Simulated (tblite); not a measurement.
# Run report: C4H11F3OSi2, geometry relaxation (part 1 of 2)

The run: geometry relaxation of C4H11F3OSi2. Method and program: GFN2-xTB geometry optimisation, gas phase (tblite 0.8.0).

It belongs to a series of runs on one base structure; here: constitutional isomer.

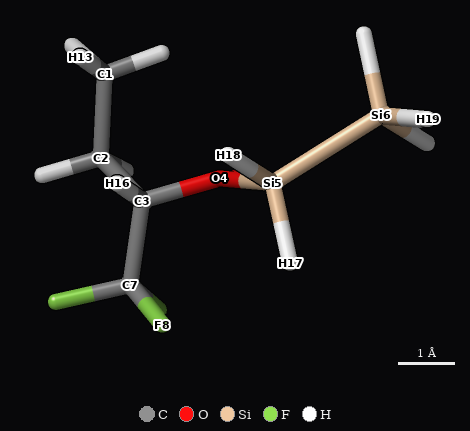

*The starting structure (stick view, seen at a tilt; atoms are numbered from 1 in the order of the input).*

Bond lengths as drawn: C–C 1.52 to 1.56 Å, C–F 1.34 to 1.36 Å, C–H 1.08 to 1.11 Å, C–O 1.44 Å, H–Si 1.48 to 1.50 Å, O–Si 1.68 Å and Si–Si 2.31 Å.

**The input**
```
{"job": {"kind": "relax", "xc": "GFN2-xTB", "basis": "xTB"}, "charge": 0, "multiplicity": 1}
C     -2.073500     1.230900     0.563500
C     -2.008500     0.206000    -0.563600
C     -0.773500    -0.730400    -0.411800
O      0.391100     0.113300    -0.508800
Si     1.816700    -0.384700     0.223500
Si     3.302900     1.373000     0.415300
C     -0.840600    -1.814700    -1.507200
F      0.179300    -2.698400    -1.374300
F     -0.779300    -1.300300    -2.747600
F     -1.996400    -2.528100    -1.406200
H     -2.987800     1.840700     0.449600
H     -1.224100     1.904900     0.550400
H     -2.127100     0.748400     1.554100
H     -2.922200    -0.390700    -0.553100
H     -1.959900     0.744900    -1.508400
H     -0.838200    -1.209300     0.582500
H      2.399900    -1.470400    -0.599700
H      1.480800    -0.948600     1.550900
H      4.564600     0.921100     1.078700
H      3.663000     1.939700    -0.908500
H      2.723900     2.469700     1.255100
```

The first line tells a small driver script what to run in tblite; the rest is the geometry in Å.

Machine: 1 CPU thread, shared host.

Run as:
```bash
OMP_NUM_THREADS=1 python <driver script> task.json out
```

**Output**
```
step      E/eV     max force
  0    -978.26266    1.902
  1    -978.37887    1.089
  2    -978.44405    0.469
  3    -978.45782    0.281
  4    -978.46956    0.220
  5    -978.47797    0.239
  6    -978.48818    0.247
  7    -978.49540    0.211
  8    -978.50143    0.145
  9    -978.50592    0.144
 10    -978.50946    0.113
 11    -978.51197    0.117
 12    -978.51446    0.103
 13    -978.51753    0.135
 14    -978.52074    0.136
 15    -978.52332    0.108
 16    -978.52522    0.099
 17    -978.52683    0.091
 18    -978.52841    0.102
 19    -978.52993    0.081
 20    -978.53144    0.085
 21    -978.53323    0.101
 22    -978.53558    0.130
 23    -978.53837    0.147
 24    -978.54140    0.154
 25    -978.54475    0.139
 26    -978.54860    0.164
 27    -978.55264    0.153
 28    -978.55601    0.113
 29    -978.55830    0.101
 30    -978.56007    0.099
 31    -978.56186    0.088
 32    -978.56360    0.096
 33    -978.56514    0.096
 34    -978.56655    0.091
 35    -978.56807    0.090
 36    -978.56960    0.101
 37    -978.57064    0.074
 38    -978.57118    0.060
 39    -978.57156    0.062
 40    -978.57207    0.062
 41    -978.57268    0.056
 42    -978.57324    0.046
 43    -978.57370    0.051
 44    -978.57415    0.050
 45    -978.57466    0.062
 46    -978.57512    0.057
 47    -978.57547    0.052
 48    -978.57580    0.052
 49    -978.57625    0.066
 50    -978.57690    0.082
 51    -978.57755    0.065
 52    -978.57791    0.035
 53    -978.57808    0.027
 54    -978.57822    0.026
 55    -978.57840    0.030
 56    -978.57864    0.040
 57    -978.57890    0.041
 58    -978.57914    0.036
 59    -978.57933    0.029
 60    -978.57946    0.031
 61    -978.57957    0.030
 62    -978.57969    0.026
 63    -978.57983    0.027
 64    -978.57996    0.027
 65    -978.58007    0.021
 66    -978.58014    0.023
 67    -978.58020    0.021
 68    -978.58027    0.018
 69    -978.58034    0.017
 70    -978.58040    0.017
 71    -978.58045    0.016
 72    -978.58048    0.014
 73    -978.58052    0.015
 74    -978.58056    0.014
 75    -978.58059    0.011
 76    -978.58061    0.012
 77    -978.58063    0.010
 78    -978.58065    0.008
```

**Trajectory as extended XYZ (Å, eV, eV/Å), 23 of the 79 frames kept, from step=0 to step=78**
```
21
Properties=species:S:1:pos:R:3:forces:R:3 step=0 energy=-978.26266
C    -2.0735    1.2309    0.5635   -0.5970   0.1310   0.4360
C    -2.0085    0.2060   -0.5636    0.1770  -0.1380   0.2570
C    -0.7735   -0.7304   -0.4118   -0.1350   1.6600  -0.1980
O     0.3911    0.1133   -0.5088   -0.3800  -1.7750   0.5690
Si    1.8167   -0.3847    0.2235    0.0460   0.0660  -0.3810
Si    3.3029    1.3730    0.4153   -0.1800   0.2840   0.0330
C    -0.8406   -1.8147   -1.5072    0.3430   0.1420   0.4150
F     0.1793   -2.6984   -1.3743   -0.5750   0.2580  -0.2680
F    -0.7793   -1.3003   -2.7476   -0.0630  -0.3780   0.5010
F    -1.9964   -2.5281   -1.4062    0.7480   0.3860  -0.1660
H    -2.9878    1.8407    0.4496    0.4180  -0.2860   0.0180
H    -1.2241    1.9049    0.5504    0.1070  -0.0870  -0.0510
H    -2.1271    0.7484    1.5541    0.0820   0.1220  -0.4490
H    -2.9222   -0.3907   -0.5531    0.0690  -0.1010  -0.0240
H    -1.9599    0.7449   -1.5084    0.1620  -0.1220  -0.1190
H    -0.8382   -1.2093    0.5825    0.2390  -0.0580  -0.4260
H     2.3999   -1.4704   -0.5997   -0.1920   0.1000   0.2210
H     1.4808   -0.9486    1.5509   -0.1000  -0.0180  -0.2070
H     4.5646    0.9211    1.0787   -0.4850   0.1560  -0.2490
H     3.6630    1.9397   -0.9085   -0.0050  -0.0570   0.3740
H     2.7239    2.4697    1.2551    0.3210  -0.2840  -0.2860
21
Properties=species:S:1:pos:R:3:forces:R:3 step=4 energy=-978.46956
C    -2.0845    1.2377    0.5714   -0.0520   0.0380   0.0300
C    -2.0126    0.2197   -0.5556    0.0870  -0.0720  -0.0400
C    -0.7881   -0.6901   -0.4075    0.1260   0.0220  -0.0200
O     0.3947    0.0333   -0.4836   -0.0090   0.0490  -0.0570
Si    1.8264   -0.3874    0.2125    0.0680  -0.1310   0.0430
Si    3.2809    1.3808    0.4103   -0.1770  -0.0350  -0.0820
C    -0.8295   -1.7864   -1.4815   -0.0080  -0.0760  -0.1070
F     0.1615   -2.6844   -1.3796    0.0710   0.1440   0.1250
F    -0.7785   -1.3121   -2.7289    0.0530   0.1510  -0.0180
F    -1.9632   -2.5055   -1.4065   -0.0990   0.0520   0.1050
H    -2.9814    1.8367    0.4507   -0.0300   0.0680   0.0370
H    -1.2211    1.8949    0.5483    0.0580   0.0020  -0.0020
H    -2.1235    0.7471    1.5414    0.0030  -0.0290  -0.0180
H    -2.9112   -0.4003   -0.5545    0.0300  -0.0240  -0.0060
H    -1.9494    0.7361   -1.5134    0.0310   0.0180  -0.0580
H    -0.8288   -1.2137    0.5532   -0.0850  -0.1500   0.1370
H     2.3899   -1.4723   -0.5866    0.0470  -0.1520   0.0100
H     1.4746   -0.9502    1.5296   -0.0250  -0.0680  -0.0270
H     4.5240    0.9322    1.0590   -0.1700   0.0020  -0.0650
H     3.6652    1.9407   -0.8844    0.0370   0.0860   0.0010
H     2.7457    2.4603    1.2402    0.0450   0.1070   0.0130
21
Properties=species:S:1:pos:R:3:forces:R:3 step=7 energy=-978.49540
C    -2.0879    1.2434    0.5709    0.0120  -0.0370  -0.0130
C    -2.0066    0.2230   -0.5583    0.0810  -0.0510   0.0270
C    -0.7825   -0.6920   -0.4014    0.0430   0.1230   0.0200
O     0.4076    0.0179   -0.4826   -0.0900   0.0510   0.0240
Si    1.8375   -0.4104    0.2136   -0.1300  -0.1060  -0.1230
Si    3.2436    1.3798    0.3944   -0.0180   0.1390  -0.0180
C    -0.8292   -1.7756   -1.4821    0.0260  -0.0090   0.0590
F     0.1703   -2.6606   -1.3618    0.0000   0.0110  -0.0180
F    -0.7698   -1.2933   -2.7267   -0.0130   0.0070   0.0570
F    -1.9662   -2.4892   -1.3908    0.0210   0.0070  -0.0720
H    -2.9868    1.8483    0.4567    0.1140  -0.0290   0.0250
H    -1.2138    1.8899    0.5479   -0.0430   0.0150   0.0200
H    -2.1225    0.7405    1.5373   -0.0230   0.0410  -0.0650
H    -2.8989   -0.4077   -0.5564    0.0230   0.0410  -0.0220
H    -1.9401    0.7342   -1.5219    0.0240  -0.0170   0.0470
H    -0.8384   -1.2349    0.5562   -0.0140   0.0320  -0.0220
H     2.3946   -1.4998   -0.5802    0.0960  -0.1620  -0.0080
H     1.4678   -0.9634    1.5178   -0.0250  -0.1370   0.1590
H     4.4798    0.9361    1.0407   -0.0080  -0.0870   0.0250
H     3.6718    1.9559   -0.8755   -0.0200   0.0870  -0.1000
H     2.7608    2.4748    1.2363   -0.0550   0.0810  -0.0040
21
Properties=species:S:1:pos:R:3:forces:R:3 step=11 energy=-978.51197
C    -2.0837    1.2423    0.5679    0.0220   0.0270   0.0370
C    -1.9975    0.2233   -0.5573   -0.0390   0.0310  -0.0110
C    -0.7792   -0.6862   -0.3948   -0.0100  -0.0280  -0.0030
O     0.4072    0.0206   -0.4766    0.0440  -0.0010   0.0620
Si    1.8332   -0.4402    0.2052    0.0830   0.0200   0.0800
Si    3.2167    1.3940    0.3795   -0.0080  -0.0450  -0.0200
C    -0.8254   -1.7665   -1.4739    0.0120  -0.0150  -0.0280
F     0.1766   -2.6472   -1.3541   -0.0010  -0.0460  -0.0240
F    -0.7657   -1.2798   -2.7160    0.0200   0.0250  -0.0140
F    -1.9629   -2.4790   -1.3933    0.0200  -0.0370  -0.0300
H    -2.9755    1.8524    0.4614   -0.0160   0.0090  -0.0470
H    -1.2135    1.8908    0.5515    0.0480   0.0270   0.0160
H    -2.1256    0.7399    1.5301    0.0040  -0.0210   0.0550
H    -2.8881   -0.4064   -0.5612   -0.0470   0.0070  -0.0070
H    -1.9283    0.7310   -1.5202    0.0330   0.0320  -0.0190
H    -0.8442   -1.2387    0.5558    0.0300   0.0660   0.0510
H     2.4113   -1.5426   -0.5744   -0.0250   0.0050   0.0680
H     1.4619   -0.9932    1.5267    0.0360  -0.0370  -0.0900
H     4.4462    0.9239    1.0316   -0.0540  -0.0360  -0.0130
H     3.6692    1.9804   -0.8851   -0.0850   0.0230   0.0000
H     2.7583    2.4982    1.2315   -0.0680  -0.0060  -0.0660
21
Properties=species:S:1:pos:R:3:forces:R:3 step=14 energy=-978.52074
C    -2.0764    1.2451    0.5722   -0.0590   0.0170   0.0140
C    -1.9978    0.2292   -0.5571    0.1170  -0.0600  -0.0010
C    -0.7801   -0.6847   -0.3908    0.1250   0.0520   0.0170
O     0.4127    0.0209   -0.4591   -0.0010  -0.0540  -0.0130
Si    1.8422   -0.4538    0.2115   -0.0300   0.0300  -0.0380
Si    3.2013    1.3979    0.3677   -0.0350   0.0020   0.0030
C    -0.8195   -1.7628   -1.4709    0.0060  -0.0820  -0.0650
F     0.1785   -2.6501   -1.3577    0.0240   0.0270   0.0040
F    -0.7599   -1.2696   -2.7100    0.0600   0.0560  -0.0460
F    -1.9540   -2.4806   -1.4047   -0.0490  -0.0150   0.0290
H    -2.9678    1.8545    0.4554   -0.0130   0.0290   0.0090
H    -1.2064    1.8962    0.5579    0.0160  -0.0400   0.0250
H    -2.1271    0.7379    1.5345    0.0220   0.0420  -0.0270
H    -2.8898   -0.4014   -0.5659   -0.0020   0.0630  -0.0020
H    -1.9147    0.7349   -1.5200   -0.0130   0.0500  -0.0050
H    -0.8407   -1.2247    0.5631   -0.0380  -0.0440   0.1000
H     2.4176   -1.5681   -0.5573   -0.0350   0.0530   0.0490
H     1.4658   -1.0215    1.5194    0.0320  -0.0410   0.0160
H     4.4181    0.9072    1.0253   -0.0010   0.0080  -0.0100
H     3.6486    2.0001   -0.8932   -0.0770  -0.0220   0.0180
H     2.7405    2.5103    1.2142   -0.0490  -0.0700  -0.0780
21
Properties=species:S:1:pos:R:3:forces:R:3 step=18 energy=-978.52841
C    -2.0743    1.2487    0.5733    0.0430   0.0040  -0.0110
C    -1.9840    0.2315   -0.5566   -0.0450   0.0590   0.0050
C    -0.7707   -0.6867   -0.3833   -0.0870  -0.0540  -0.0010
O     0.4191    0.0147   -0.4503   -0.0020  -0.0060  -0.0420
Si    1.8445   -0.4615    0.2152   -0.0160  -0.0340   0.0570
Si    3.1835    1.3976    0.3577   -0.0030  -0.0440  -0.0060
C    -0.8134   -1.7648   -1.4731    0.0130   0.0560   0.0530
F     0.1851   -2.6499   -1.3622    0.0110  -0.0060  -0.0110
F    -0.7448   -1.2553   -2.7081    0.0100  -0.0240   0.0520
F    -1.9505   -2.4810   -1.4114    0.0360   0.0430  -0.0170
H    -2.9634    1.8615    0.4520    0.0160   0.0030   0.0010
H    -1.1995    1.8930    0.5682    0.0110   0.0090   0.0050
H    -2.1259    0.7436    1.5349   -0.0230   0.0010   0.0130
H    -2.8858   -0.3852   -0.5707    0.0410  -0.0050  -0.0090
H    -1.9037    0.7452   -1.5170    0.0450   0.0010   0.0200
H    -0.8433   -1.2196    0.5793   -0.0010  -0.0300  -0.0680
H     2.4182   -1.5813   -0.5368    0.0140  -0.0010  -0.0390
H     1.4761   -1.0520    1.5167    0.0210   0.0090   0.0300
H     4.3947    0.8968    1.0175    0.0220   0.0510  -0.0140
H     3.6163    2.0120   -0.8991   -0.0350  -0.0320  -0.0360
H     2.7128    2.5098    1.1879   -0.0730  -0.0020   0.0190
21
Properties=species:S:1:pos:R:3:forces:R:3 step=21 energy=-978.53323
C    -2.0687    1.2524    0.5737    0.0060   0.0310   0.0690
C    -1.9761    0.2391   -0.5549   -0.0150  -0.0230  -0.0080
C    -0.7728   -0.6909   -0.3784    0.0480   0.0700  -0.0240
O     0.4210    0.0059   -0.4515    0.0160  -0.0100   0.0700
Si    1.8401   -0.4724    0.2236    0.0350  -0.0460   0.0090
Si    3.1695    1.3917    0.3506   -0.0330   0.0150   0.0010
C    -0.8063   -1.7608   -1.4680   -0.0090  -0.0440  -0.0540
F     0.1916   -2.6489   -1.3663   -0.0080   0.0070   0.0630
F    -0.7306   -1.2477   -2.6990    0.0030   0.0480  -0.0370
F    -1.9438   -2.4741   -1.4182   -0.0330  -0.0310  -0.0040
H    -2.9560    1.8674    0.4509    0.0220   0.0170  -0.0180
H    -1.1924    1.8914    0.5770    0.0570   0.0630  -0.0060
H    -2.1286    0.7498    1.5352   -0.0220  -0.0370   0.0400
H    -2.8767   -0.3728   -0.5759   -0.0810  -0.0580  -0.0150
H    -1.8883    0.7544   -1.5115    0.0630   0.0190  -0.0390
H    -0.8471   -1.2244    0.5812   -0.0060  -0.0290  -0.0130
H     2.4204   -1.5884   -0.5295    0.0090  -0.0080  -0.0420
H     1.4873   -1.0726    1.5242   -0.0170   0.0260   0.0300
H     4.3845    0.9004    1.0096    0.0250   0.0700  -0.0150
H     3.5854    2.0121   -0.9097   -0.0210  -0.0510  -0.0270
H     2.6789    2.5053    1.1710   -0.0400  -0.0290   0.0190
21
Properties=species:S:1:pos:R:3:forces:R:3 step=25 energy=-978.54475
C    -2.0503    1.2662    0.5873   -0.0090  -0.0620  -0.0800
C    -1.9612    0.2544   -0.5523    0.0650  -0.0140   0.0160
C    -0.7699   -0.6927   -0.3715   -0.0040  -0.0660   0.0270
O     0.4331   -0.0160   -0.4307    0.0060   0.0310   0.1330
Si    1.8430   -0.5128    0.2470    0.0680   0.0040  -0.0220
Si    3.1262    1.3809    0.3346    0.0110   0.0270   0.0090
C    -0.7945   -1.7553   -1.4691   -0.0300   0.0550  -0.0120
F     0.2024   -2.6438   -1.3563   -0.0660   0.0090   0.0140
F    -0.6958   -1.2194   -2.6892   -0.0240  -0.0620  -0.0540
F    -1.9350   -2.4656   -1.4382    0.0160  -0.0150  -0.0680
H    -2.9298    1.8894    0.4450    0.0440   0.0290   0.0210
H    -1.1644    1.9006    0.5983   -0.0820  -0.0900   0.0350
H    -2.1405    0.7563    1.5459    0.0440   0.0410  -0.0550
H    -2.8709   -0.3536   -0.5940    0.0720   0.1170  -0.0180
H    -1.8336    0.7791   -1.5038   -0.0530  -0.0420   0.0660
H    -0.8590   -1.2444    0.5773   -0.0110   0.0340   0.0190
H     2.4288   -1.6088   -0.5276    0.0050  -0.0520  -0.0140
H     1.5082   -1.1122    1.5527   -0.0360   0.0140  -0.0170
H     4.3678    0.9389    0.9839   -0.0160   0.1050  -0.0210
H     3.5032    1.9923   -0.9435   -0.0140  -0.0440   0.0010
H     2.5834    2.4834    1.1384    0.0110  -0.0210   0.0200
21
Properties=species:S:1:pos:R:3:forces:R:3 step=28 energy=-978.55601
C    -2.0345    1.2723    0.5924    0.0160   0.0170  -0.0110
C    -1.9357    0.2656   -0.5477   -0.0390   0.0730  -0.0060
C    -0.7635   -0.6992   -0.3610   -0.0810  -0.0460   0.0440
O     0.4459   -0.0345   -0.3829   -0.0240   0.0180   0.0070
Si    1.8592   -0.5540    0.2667   -0.0030  -0.0100   0.0480
Si    3.0836    1.3753    0.3207    0.0210  -0.0330  -0.0110
C    -0.7879   -1.7451   -1.4760    0.0250   0.0210   0.0600
F     0.2017   -2.6372   -1.3413    0.0200  -0.0500  -0.0800
F    -0.6653   -1.2002   -2.6912   -0.0250  -0.1000   0.0350
F    -1.9265   -2.4602   -1.4703    0.0040   0.0920  -0.0650
H    -2.8957    1.9171    0.4413   -0.0260  -0.0090  -0.0130
H    -1.1456    1.8971    0.6252    0.0380  -0.0580   0.0160
H    -2.1457    0.7673    1.5489    0.0140  -0.0230  -0.0050
H    -2.8579   -0.3178   -0.6159    0.0520   0.0300  -0.0010
H    -1.7852    0.7981   -1.4885   -0.0240  -0.0020  -0.0260
H    -0.8738   -1.2615    0.5782   -0.0270  -0.0130   0.0330
H     2.4377   -1.6378   -0.5299   -0.0030  -0.0600   0.0240
H     1.5223   -1.1472    1.5783    0.0190  -0.0050  -0.0830
H     4.3513    1.0012    0.9545    0.0270   0.0920   0.0200
H     3.4178    1.9615   -0.9781   -0.0030   0.0130  -0.0270
H     2.4890    2.4559    1.1107    0.0180   0.0520   0.0410
21
Properties=species:S:1:pos:R:3:forces:R:3 step=32 energy=-978.56360
C    -2.0204    1.2823    0.5982    0.0140  -0.0150   0.0070
C    -1.9182    0.2836   -0.5464    0.0140  -0.0550  -0.0170
C    -0.7660   -0.7060   -0.3452    0.0430   0.0200  -0.0340
O     0.4510   -0.0517   -0.3432   -0.0110  -0.0240  -0.0020
Si    1.8698   -0.5882    0.2830   -0.0110   0.0240  -0.0640
Si    3.0495    1.3701    0.3069    0.0180   0.0470   0.0140
C    -0.7773   -1.7387   -1.4731   -0.0180  -0.0440  -0.0390
F     0.2056   -2.6409   -1.3442   -0.0390  -0.0260   0.0090
F    -0.6406   -1.1957   -2.6859    0.0550   0.0780  -0.0060
F    -1.9229   -2.4388   -1.5037   -0.0570  -0.0150   0.0600
H    -2.8728    1.9375    0.4363    0.0340  -0.0040   0.0170
H    -1.1187    1.8851    0.6503    0.0310   0.0150   0.0050
H    -2.1485    0.7706    1.5494   -0.0230  -0.0190  -0.0140
H    -2.8434   -0.2858   -0.6338   -0.0640  -0.0210   0.0010
H    -1.7486    0.8155   -1.4841    0.0170   0.0080  -0.0100
H    -0.8940   -1.2772    0.5879   -0.0490   0.0210  -0.0140
H     2.4428   -1.6740   -0.5203   -0.0230  -0.0070   0.0440
H     1.5379   -1.1847    1.5860    0.0120  -0.0550   0.0330
H     4.3389    1.0671    0.9347    0.0170   0.0670   0.0170
H     3.3465    1.9436   -1.0091   -0.0120   0.0090   0.0100
H     2.4203    2.4433    1.0903    0.0530  -0.0050  -0.0170
21
Properties=species:S:1:pos:R:3:forces:R:3 step=35 energy=-978.56807
C    -2.0130    1.2826    0.5997    0.0250  -0.0560  -0.0460
C    -1.9156    0.2842   -0.5501   -0.0190   0.0050  -0.0020
C    -0.7666   -0.7093   -0.3441   -0.0520  -0.0460  -0.0250
O     0.4485   -0.0565   -0.3303    0.0190  -0.0080  -0.0430
Si    1.8727   -0.5929    0.2810    0.0130   0.0080   0.0820
Si    3.0481    1.3740    0.3070    0.0230  -0.0230  -0.0040
C    -0.7781   -1.7427   -1.4760   -0.0270   0.0600   0.0130
F     0.1987   -2.6514   -1.3476   -0.0860  -0.0240   0.0120
F    -0.6295   -1.1923   -2.6857    0.0180   0.0240   0.0310
F    -1.9336   -2.4287   -1.5080    0.0340  -0.0100   0.0150
H    -2.8628    1.9420    0.4371    0.0680   0.0030   0.0170
H    -1.1041    1.8786    0.6582   -0.0550  -0.0330   0.0000
H    -2.1516    0.7648    1.5468   -0.0010   0.0030  -0.0230
H    -2.8476   -0.2797   -0.6383    0.0320   0.0270  -0.0010
H    -1.7400    0.8195   -1.4872   -0.0030  -0.0320   0.0450
H    -0.9111   -1.2803    0.5891    0.0010   0.0310  -0.0600
H     2.4393   -1.6878   -0.5129   -0.0120   0.0040   0.0060
H     1.5436   -1.1975    1.5866    0.0340  -0.0090  -0.0200
H     4.3472    1.1123    0.9351   -0.0080   0.0200  -0.0030
H     3.3295    1.9363   -1.0174   -0.0110   0.0220   0.0110
H     2.4170    2.4419    1.0911    0.0080   0.0340  -0.0070
```

The GFN2-xTB geometry optimisation behind this (21 atoms in its input) took 0.65 s of wall time on one thread of Arm Neoverse V2, with a peak memory of 0.18 GiB. The machine was shared with other jobs, which can slow a run.
